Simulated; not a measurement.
## GeB2H6: nudged elastic band

- system: GeB2H6, SMILES B[BH][GeH3]
- method: RKS PBE0-D4/def2-SVP

It belongs to a series of runs on one base structure; here: band between the two ends. Figures and captions count atoms from 1; the log counts them from 0 in places.

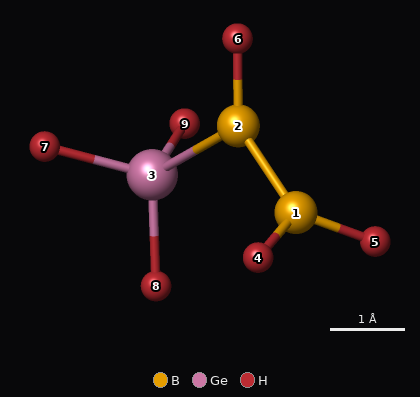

Fig. 1: The starting structure (ball-and-stick view, seen at a tilt; atoms are numbered from 1 in the order of the input). Sticks mark near contacts. Bond lengths as drawn: B–B 1.62 Å, B–Ge 2.08 Å, B–H 1.21 Å and Ge–H 1.54 Å.

Summary

- outcome: converged
- highest image above the start: 0.780 eV
- highest image above the end: 0.780 eV
- hardware: 1 thread of Arm Neoverse V1, 24 GiB of memory available, shared host
- wall time: 2.1 min
- peak memory: 0.27 GiB

Notes

Whether the highest image is a saddle point, and of what order, was not checked.

Input
```yaml
crystal:
  periodic: [false, false, false]
  atoms:
    - { symbol: B, position_ang: [-0.794588, 0.776721, -1.342776] }
    - { symbol: B, position_ang: [0.251627, 0.887475, -0.107409] }
    - { symbol: Ge, position_ang: [0.473756, -0.879615, 0.966656] }
    - { symbol: H, position_ang: [-0.445018, 0.388146, -2.437728] }
    - { symbol: H, position_ang: [-1.983791, 0.961075, -1.18983] }
    - { symbol: H, position_ang: [0.912991, 1.819983, 0.281941] }
    - { symbol: H, position_ang: [1.948447, -1.329556, 0.895598] }
    - { symbol: H, position_ang: [-0.400586, -2.046479, 0.468119] }
    - { symbol: H, position_ang: [0.125763, -0.62405, 2.44813] }
basis:
  gaussian: { orbitals: def2-SVP }
hamiltonian:
  xc: pbe0
  dispersion: d4
neb:
  order_check: false
  images: 5
  f_tol: 0.03
  max_iterations: 60
  initial_path: idpp
  final_atoms:
    - { symbol: B, position_ang: [-0.80159324, 0.78140724, -1.34216083] }
    - { symbol: B, position_ang: [0.25679758, 0.87819105, -0.11510871] }
    - { symbol: Ge, position_ang: [0.4778655, -0.88393947, 0.96806383] }
    - { symbol: H, position_ang: [-1.98664293, 0.98078336, -1.17689145] }
    - { symbol: H, position_ang: [-0.46868739, 0.3943977, -2.44241529] }
    - { symbol: H, position_ang: [0.93025959, 1.80661757, 0.26413087] }
    - { symbol: H, position_ang: [1.95549002, -1.32526178, 0.9175649] }
    - { symbol: H, position_ang: [-0.38516658, -2.05781824, 0.46631605] }
    - { symbol: H, position_ang: [0.11027845, -0.62067743, 2.44320163] }
```

Command:
```bash
dft run input.yaml --threads 1 --pin off --max-ram 2048MiB --backend cpu --events-out ev --progress --plain --runs-dir out
```

What the program printed
```
Engine: dft, aarch64-unknown-linux-gnu
Functional definition: PBE0
  parameter a = 0.25
  parameter kappa = 0.804
  parameter beta = 0.06672455060314922
  exchange = (1 - a)*pbe_x(kappa = kappa, mu = beta*pi^2/3) + a*exact_x
  correlation = pbe_c(beta = beta)
998 factors; integrals over basis functions are off by at most 4.3e-4 eV
mean field evaluation 1: about -57947.7526 eV, gradient 2.1e1 eV
mean field evaluation 2: about -57948.1542 eV, gradient 2.0e1 eV
mean field evaluation 4: about -57949.0928 eV, gradient 7.3e-1 eV
mean field evaluation 8: about -57949.1161 eV, gradient 1.6e-2 eV
mean field -57949.11612697 eV, -2129.5907383445 hartree, gradient 4.4e-5 eV, S^2 0.000000; 0 other end points of the search recorded, 0 dependent functions left out
the calculation of the forces begins
reference -57949.11615611 eV, -2129.5907394154 hartree; 24, 24 occupied and 66, 66 virtual orbitals, 998 factors
998 factors; integrals over basis functions are off by at most 4.1e-4 eV
mean field evaluation 16: about -57948.1597 eV, gradient 1.9e1 eV
mean field -57949.11634727 eV, -2129.5907464402 hartree, gradient 4.4e-5 eV, S^2 0.000000; 0 other end points of the search recorded, 0 dependent functions left out
[... from here on the field's lines of each further geometry are left out, up to the last ...]
NEB iter   1: max|band force component| = 3.158e0 eV/Å  barrier→ = 1.2107 eV  barrier← = 1.2107 eV  Δτ_max = 0.1944 Å  (173 SCF iters)
NEB iter   2: max|band force component| = 9.207e-1 eV/Å  barrier→ = 0.8338 eV  barrier← = 0.8339 eV  Δτ_max = 0.0977 Å  (143 SCF iters)
NEB iter   3: max|band force component| = 4.098e-1 eV/Å  barrier→ = 0.7842 eV  barrier← = 0.7843 eV  CI = image 3  Δτ_max = 0.0386 Å  (145 SCF iters)
NEB iter   4: max|band force component| = 1.790e-1 eV/Å  barrier→ = 0.7805 eV  barrier← = 0.7805 eV  CI = image 3  Δτ_max = 0.0589 Å  (152 SCF iters)
NEB iter   5: max|band force component| = 1.048e-1 eV/Å  barrier→ = 0.7802 eV  barrier← = 0.7803 eV  CI = image 3  Δτ_max = 0.0061 Å  (130 SCF iters)
the calculation of the forces begins
reference -57949.02568217 eV, -2129.5874145595 hartree; 24, 24 occupied and 66, 66 virtual orbitals, 998 factors
998 factors; integrals over basis functions are off by at most 4.7e-4 eV
mean field -57948.33972313 eV, -2129.5622060296 hartree, gradient 6.9e-5 eV, S^2 0.000000; 1 other end points of the search recorded, 0 dependent functions left out
the calculation of the forces begins
reference -57948.33975256 eV, -2129.5622071111 hartree; 24, 24 occupied and 66, 66 virtual orbitals, 998 factors
NEB iter   6: max|band force component| = 2.854e-2 eV/Å  barrier→ = 0.7802 eV  barrier← = 0.7803 eV  CI = image 3  Δτ_max = 0.0000 Å  (244 SCF iters)
```

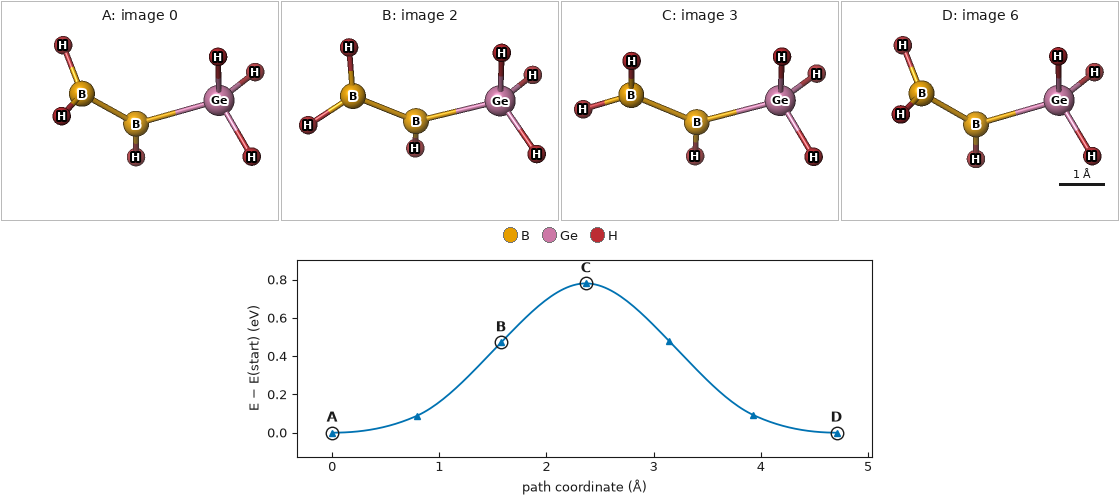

Fig. 2: Images of the last band (counted from 0; ball-and-stick, seen at a tilt) above the energy along the path; the line is a cubic interpolation that uses the forces. The highest image is number 3, 0.780 eV above the start and 0.780 eV above the end (the climbing image); start and end have the same energy. The path is 4.71 Å long. The band converged in 6 iterations.

```
Total energy: -57948.45444482 eV, -2129.5664219739 hartree
Atom 0 at    -0.655359     0.690063    -1.645621 Å, force     0.011014    -0.005283     0.010311 eV/Å
Atom 1 at     0.397594     0.637401    -0.244710 Å, force    -0.011384     0.003130    -0.010105 eV/Å
Atom 2 at     0.286775    -0.782383     1.246425 Å, force     0.000572    -0.001142     0.001562 eV/Å
Atom 3 at    -0.546305     1.545794    -2.495450 Å, force     0.000039     0.002775    -0.000815 eV/Å
Atom 4 at    -1.530767    -0.129263    -1.815206 Å, force    -0.002316     0.002142    -0.002457 eV/Å
Atom 5 at     1.266072     1.470051    -0.098308 Å, force     0.000795    -0.000964     0.000536 eV/Å
Atom 6 at     1.628263    -1.545336     1.352154 Å, force     0.000505    -0.000075    -0.000870 eV/Å
Atom 7 at    -0.831046    -1.828867     1.063718 Å, force     0.000532    -0.001601     0.002203 eV/Å
Atom 8 at     0.073374    -0.103759     2.619699 Å, force     0.000242     0.001020    -0.000364 eV/Å
Dipole moment:     0.007061     0.089952    -0.093374 e Å
this run last wrote the band of iteration 6 to [file]
```

The last band as extended XYZ (Å, eV, eV/Å)
```
9
Properties=species:S:1:pos:R:3:forces:R:3 image=0 energy=-57949.23462
B    -0.7946    0.7767   -1.3428    0.0061   0.0000  -0.0031
B     0.2516    0.8875   -0.1074   -0.0085   0.0004   0.0019
Ge    0.4738   -0.8796    0.9667    0.0053  -0.0056   0.0034
H    -0.4450    0.3881   -2.4377   -0.0021   0.0019   0.0004
H    -1.9838    0.9611   -1.1898   -0.0003   0.0006   0.0010
H     0.9130    1.8200    0.2819    0.0028  -0.0003  -0.0027
H     1.9484   -1.3296    0.8956   -0.0008   0.0018  -0.0018
H    -0.4006   -2.0465    0.4681    0.0006   0.0008   0.0014
H     0.1258   -0.6240    2.4481   -0.0032   0.0005  -0.0005
9
Properties=species:S:1:pos:R:3:forces:R:3 image=1 energy=-57949.14698
B    -0.7315    0.7795   -1.4843    0.0293  -0.0188   0.0012
B     0.2360    0.7453   -0.1651   -0.0207   0.0302   0.0240
Ge    0.4630   -0.9097    1.0648   -0.0058   0.0021  -0.0070
H    -0.3003    0.8313   -2.6152    0.0509  -0.1963  -0.0275
H    -1.9387    0.7356   -1.3873   -0.0412   0.1732   0.0415
H     0.8021    1.7339    0.2487   -0.0632   0.0316   0.0432
H     1.8703   -1.5332    0.9967    0.0245   0.0288  -0.0391
H    -0.5687   -2.0268    0.8137    0.0266  -0.0152  -0.0311
H     0.2563   -0.4021    2.5109   -0.0003  -0.0356  -0.0052
9
Properties=species:S:1:pos:R:3:forces:R:3 image=2 energy=-57948.76271
B    -0.6942    0.7403   -1.5666    0.0478  -0.0064   0.0316
B     0.3309    0.6793   -0.2247   -0.0522   0.0121  -0.0087
Ge    0.4069   -0.8759    1.1406    0.0424  -0.0300  -0.0394
H    -0.3709    1.2588   -2.6112    0.2129  -0.2968  -0.1586
H    -1.8071    0.2651   -1.5556   -0.1855   0.2750   0.1661
H     0.9968    1.6397    0.0968   -0.1831   0.1140   0.1365
H     1.7611   -1.6016    1.2203    0.0528  -0.0268  -0.0138
H    -0.7057   -1.9274    0.9534    0.0491  -0.0339  -0.0473
H     0.1708   -0.2247    2.5297    0.0159  -0.0071  -0.0663
9
Properties=species:S:1:pos:R:3:forces:R:3 image=3 energy=-57948.45442
B    -0.6554    0.6901   -1.6456    0.0110  -0.0053   0.0103
B     0.3976    0.6374   -0.2447   -0.0114   0.0031  -0.0101
Ge    0.2868   -0.7824    1.2464    0.0006  -0.0011   0.0016
H    -0.5463    1.5458   -2.4954    0.0000   0.0028  -0.0008
H    -1.5308   -0.1293   -1.8152   -0.0023   0.0021  -0.0025
H     1.2661    1.4701   -0.0983    0.0008  -0.0010   0.0005
H     1.6283   -1.5453    1.3522    0.0005  -0.0001  -0.0009
H    -0.8310   -1.8289    1.0637    0.0005  -0.0016   0.0022
H     0.0734   -0.1038    2.6197    0.0002   0.0010  -0.0004
9
Properties=species:S:1:pos:R:3:forces:R:3 image=4 energy=-57948.75690
B    -0.5739    0.6315   -1.6615    0.0243   0.0127   0.0464
B     0.4301    0.5906   -0.3017   -0.0067  -0.0273  -0.0431
Ge    0.1710   -0.6631    1.3253   -0.0417   0.0451   0.0263
H    -0.7985    1.6500   -2.2753   -0.2835   0.1549   0.2322
H    -1.1252   -0.3561   -2.0920    0.2775  -0.1456  -0.1963
H     1.4689    1.2142   -0.2724    0.1402  -0.1786  -0.1163
H     1.4977   -1.4612    1.4409   -0.0453   0.0485  -0.0195
H    -0.9528   -1.7040    1.1466   -0.0471   0.0524   0.0291
H    -0.0287    0.0518    2.6728   -0.0178   0.0379   0.0411
9
Properties=species:S:1:pos:R:3:forces:R:3 image=5 energy=-57949.14148
B    -0.4990    0.5700   -1.6677   -0.0074   0.0140   0.0313
B     0.4994    0.5089   -0.3719    0.0340  -0.0204  -0.0203
Ge    0.1070   -0.5883    1.3440   -0.0048   0.0005  -0.0075
H    -1.1027    1.5710   -1.9857   -0.1603  -0.0077   0.1383
H    -0.6959   -0.4015   -2.3648    0.1543   0.0007  -0.1111
H     1.6024    1.0111   -0.3785    0.0420  -0.0647  -0.0396
H     1.3702   -1.4470    1.5887   -0.0310  -0.0085   0.0179
H    -1.0898   -1.5513    1.2202   -0.0275   0.0348   0.0111
H    -0.1031    0.2809    2.5984    0.0006   0.0512  -0.0201
9
Properties=species:S:1:pos:R:3:forces:R:3 image=6 energy=-57949.23468
B    -0.8107    0.7882   -1.3326    0.0066   0.0032   0.0085
B     0.2583    0.8779   -0.1142   -0.0031  -0.0070   0.0004
Ge    0.4836   -0.8885    0.9611   -0.0033   0.0057  -0.0108
H    -1.9938    0.9902   -1.1566   -0.0041   0.0010   0.0018
H    -0.4883    0.4040   -2.4369    0.0032  -0.0018  -0.0040
H     0.9375    1.8032    0.2624   -0.0025   0.0000  -0.0024
H     1.9595   -1.3337    0.8966    0.0046  -0.0032  -0.0008
H    -0.3869   -2.0583    0.4628    0.0014   0.0009   0.0021
H     0.1293   -0.6292    2.4402   -0.0028   0.0012   0.0053
```
